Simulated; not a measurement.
# HfSi: what a guessed cell relaxes into, part 3 of 3

Where does this trial cell of HfSi go when cell and atoms are let free?

DFT PBE, scalar-relativistic, plane waves, PAW. The steps go on from the part before.

## (4) Relaxation on the finer mesh

The end of the coarse run is made exact in the group found at a tolerance of 0.06 Å and reduced to its primitive cell.

input.yaml

```yaml
crystal:
  lattice:
    - [0.0, 2.6760279008, 2.6760279008]
    - [2.6760279008, 0.0, 2.6760279008]
    - [2.6760279008, 2.6760279008, 0.0]
  atoms:
    - { symbol: Hf, position: [0.5, 0.5, 0.5] }
    - { symbol: Si, position: [0.0, 0.0, 0.0] }
basis:
  ecutwfc: 420
kpoints:
  mp_grid: { grid: [18, 18, 18] }
hamiltonian:
  xc: pbe
scf:
  occupations: { method: gaussian, width: 0.1 }
output:
  forces: true
  stress: true
  eigenvalues: true
  write_density: true
  write_potential: true
  elf: true
  volumetric_format: npy
relax:
  adjacent_minimum: "off"
  f_tol: 0.01
  max_steps: 80
  cell: { stress_tol: 0.05 }
```

The run is started by

```sh
dft run input.yaml --threads 1 --pin off --max-ram 2560MiB --backend cpu --events-out ev --progress --plain --runs-dir out
```

Log, shortened:

```text
Warning: RAYON_NUM_THREADS=1 ignored (pool sized by the plan → 1); use --threads N
[...]
Pseudopotentials: kind: paw
Pseudopotential: Hf, paw, valence charge 26, recommended cutoff 420 eV (normal), Hf.paw
Pseudopotential: Si, paw, valence charge 4, recommended cutoff 420 eV (normal), Si.paw
Functional definition: PBE
[...]
Crystal: 2 atoms, lattice volume = 38.327 Å³
[...]
  cell:  # Å, volume = 38.3905 Å³
    - [1.7316303393043606e-34, 2.6775101176370866, 2.6775101176370866]
    - [2.6775101176370866, 2.546773937913137e-35, 2.6775101176370866]
    - [2.6775101176370866, 2.6775101176370866, 4.576961232269973e-35]
  atoms:
    - { symbol: Hf, position: [0.49999999999999994, 0.49999999999999994, 0.49999999999999994] }
    - { symbol: Si, position: [-1.1713822568652415e-37, 4.216976125011469e-37, 7.965399347273432e-37] }
```

It took 29 s on 1 thread of Arm Neoverse V2, shared host; peak memory 0.42 GiB.

Relaxation path:

```csv
step,energy from step 1 (eV/cell),largest force component (eV/Å),pressure (GPa),volume (Å³)
1,0.0000,0.0000,0.19,38.33
2,0.0000,0.0000,-0.15,38.44
3,0.0000,0.0000,0.00,38.39
4,0.0000,0.0000,0.00,38.39
```

Step 1 is the start. Step 4 repeats the geometry before it on a plane-wave basis chosen anew for that cell, so its energy need not be comparable with the rows above.

Lengths and angles in the start's conventional setting:

|  | before | after | change |
| --- | --- | --- | --- |
| a (Å) | 5.352 | 5.355 | +0.1 % |
| b (Å) | 5.352 | 5.355 | +0.1 % |
| c (Å) | 5.352 | 5.355 | +0.1 % |
| volume (Å³/atom) | 19.16 | 19.20 | +0.2 % |
| shortest distance (Å) | 2.676 | 2.678 | +0.1 % |
| space group (0.01 Å) | Fm-3m | Fm-3m | same |

Forces and stress were held to the start's 48 operations: a distortion of lower symmetry was not tested.

The maps below are laid out on this run's own conventional cell (a, b, c = 5.355, 5.355, 5.355 Å).

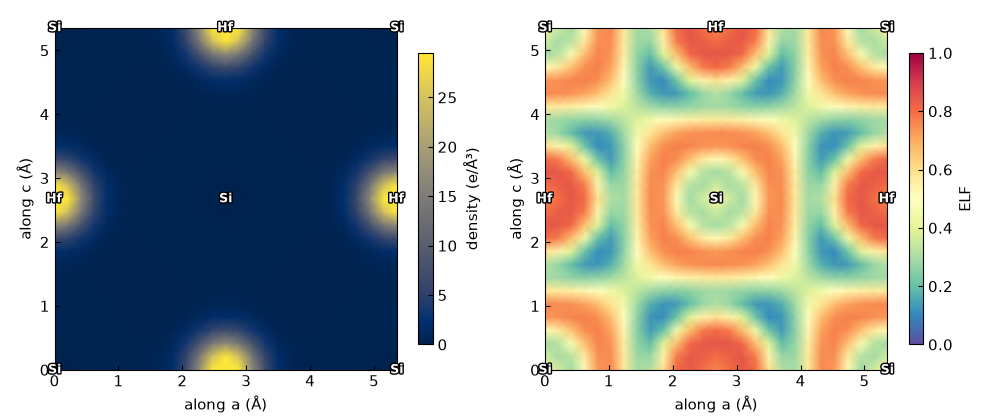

Density (left) and ELF (right) in a lattice plane of the grid's cell (edges 5.36 and 5.36 Å, at 0.000 of the third edge), which holds Hf and Si. Only atoms in the plane are labelled; the density scale stops at 29.50 e/Å³. Both are smooth fields of the valence electrons: close to the nuclei they are not physical.

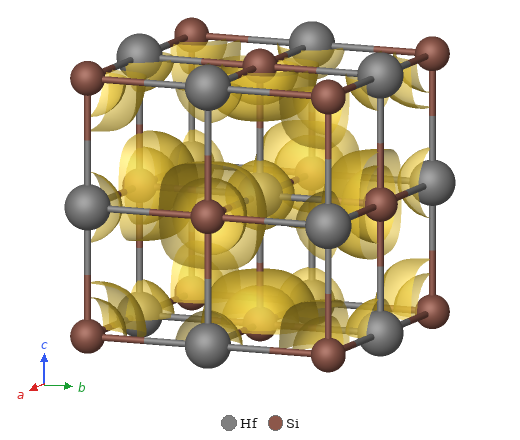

Surface of ELF = 0.71, drawn in one cell.

Maxima of ELF outside the ion cores: 0.77 in the shell around Si, 1.0 Å from Si.

## (5) Changing settings: pseudopotentials.kind paw, pseudopotentials.source jth, preconditioner none, ecutwfc left out

input.yaml

```yaml
crystal:
  lattice:
    - [0.0, 2.6775101176, 2.6775101176]
    - [2.6775101176, 0.0, 2.6775101176]
    - [2.6775101176, 2.6775101176, 0.0]
  atoms:
    - { symbol: Hf, position: [0.5, 0.5, 0.5] }
    - { symbol: Si, position: [0.0, 0.0, 0.0] }
kpoints:
  mp_grid: { grid: [18, 18, 18] }
hamiltonian:
  xc: pbe
  pseudopotentials: { kind: paw, source: jth }
scf:
  occupations: { method: gaussian, width: 0.1 }
  mixing: { preconditioner: none }
output:
  forces: true
  eigenvalues: true
  stress: true
```

The run is started by

```sh
dft run input.yaml --threads 1 --pin off --max-ram 2560MiB --backend cpu --events-out ev --progress --plain --runs-dir out
```

Log, shortened:

```text
Warning: <dir> the checks of this Hf dataset prove no rule for summing its radial tables, as where they were carried onto another mesh than they were made on, and Gregory's rule is taken, under which a leading mesh point left out moves its sums only by what lay on the interval it spanned. [...]
Warning: <dir> the checks of this Si dataset prove no rule for summing its radial tables, as where they were carried onto another mesh than they were made on, and Gregory's rule is taken, under which a leading mesh point left out moves its sums only by what lay on the interval it spanned. [...]
Warning: RAYON_NUM_THREADS=1 ignored (pool sized by the plan → 1); use --threads N
[...]
Pseudopotentials: kind: paw
[...]
SCF converged after 7 iterations
Free energy (F): -10109.261310 eV
[...]
E sigma→0 (E₀):  -10109.259878 eV
Entropy (-TS):   -0.002865 eV (-1.432 meV/atom)
Fermi energy:    12.223450 eV
[...]
--- Forces (eV/Å), atoms counted from 1 ---
  atom   1  Hf     0.00000000    -0.00000000     0.00000000
  atom   2  Si    -0.00000000     0.00000000    -0.00000000
[...]
--- Stress (GPa, compression-positive) ---
        0.159683      -0.000000      -0.000000
       -0.000000       0.159683       0.000000
       -0.000000       0.000000       0.159683
  P = ⅓ Tr σ = 0.1597 GPa (1.597 kbar)
--- Band table (eV; the first three rows and the last of 195) ---
  k-point 0: bands = ["-49.8210", "-18.4116", "-18.4116", "-18.4116", "1.9395", "12.4395", "12.4395", "12.4395", "13.1761", "13.1761", "14.6128", "14.6128"]
[...]
```

Run time: 17 s. Hardware: 1 thread of Arm Neoverse V2, shared host; peak memory 0.7 GiB.

| run | ending | energy change | pressure (GPa) | gap (eV) | force (eV/Å) | cycles | time |
| --- | --- | --- | --- | --- | --- | --- | --- |
| step 4 | converged | - | 0.0 | 0.00 | 0.00 | - | 29 s |
| variant | converged | not comparable | 0.2 | 0.00 | 0.00 | 7 | 17 s |

A change of potentials puts the total energy on another scale; pressure, gap, moments and forces, where computed, barely move.

## (6) Outcome

The summary covers parts 1 to 3. Changes of volume or cell count from the first structure of part 1.

| quantity | value |
| --- | --- |
| symmetry at the end (tolerance 0.05 Å) | space group Fm-3m (No. 225) |
| conventional cell | a = 5.355 Å, b = 5.355 Å, c = 5.355 Å, α = 90.00°, β = 90.00°, γ = 90.00° |
| volume | 19.20 Å³/atom |
| energy over the elements | -0.56 eV/atom |
| gap on the mesh | none (metal) |

In words: The space group Fm-3m (No. 225) is kept, and the volume per atom grows by 36.1 % from the first guess. A negative formation energy is needed for stability but isn't enough; other structures and compounds were not set against it here. No finished test with a distortion of lower symmetry is shown, so the end may be a saddle point. The runs treat Hf without spin-orbit coupling.
